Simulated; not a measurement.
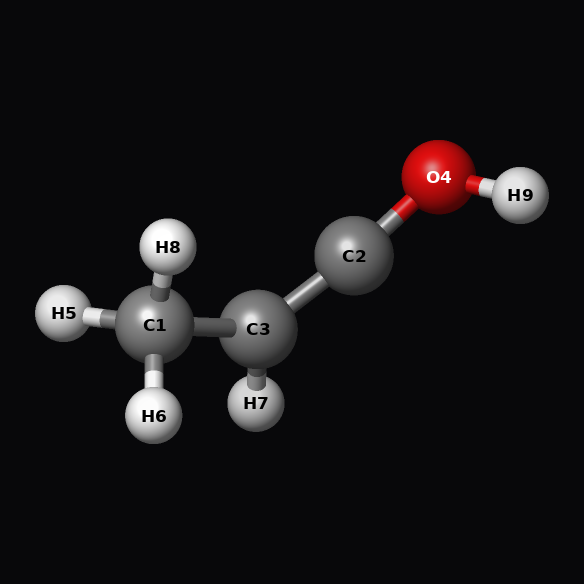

The atoms are numbered. The species has charge +1 and is a spin singlet. The geometry was computed by an optimisation with PBE0-D4/def2-TZVP. No frequency run is at hand to confirm it as a minimum.

Give these bond angles: C3–C1–H5, C3–C1–H6, C3–C1–H8, C3–C2–O4, C1–C3–C2, C1–C3–H7, C2–C3–H7, C2–O4–H9.

```
   angle  degrees
C3–C1–H5    107.9
C3–C1–H6    108.5
C3–C1–H8    112.2
C3–C2–O4    173.2
C1–C3–C2    126.7
C1–C3–H7    119.8
C2–C3–H7    113.5
C2–O4–H9    115.8
```

Cost: the PBE0-D4/def2-TZVP run behind this (9 atoms in its input) took 37 s of wall time on 2 threads of Arm Neoverse V1. The host was shared with other jobs. The program was a development build.
